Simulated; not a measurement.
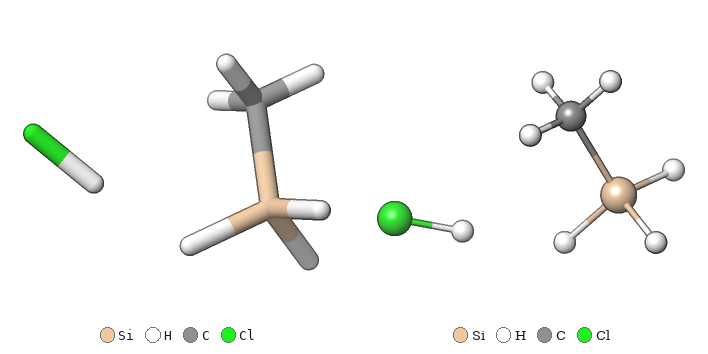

(Drawn from a calculation with the program.)

Two views of one molecule.

> What is the molecular formula?

CH7ClSi, 10 atoms: 1 carbon, 7 hydrogen, 1 chlorine and 1 silicon. Judged by distances it falls into 2 fragments: CH6Si, HCl.

> Count the bonded pairs by element.

3 Si–H, 3 C–H, 1 C–Si, 1 Cl–H. Sticks follow a distance rule.

Run time: the PBE0-D4/def2-TZVP run behind this (10 atoms in its input) took 61 s (wall time) on 4 threads of Arm Neoverse V1. The host was shared, so the time is rough. The program was a development build.
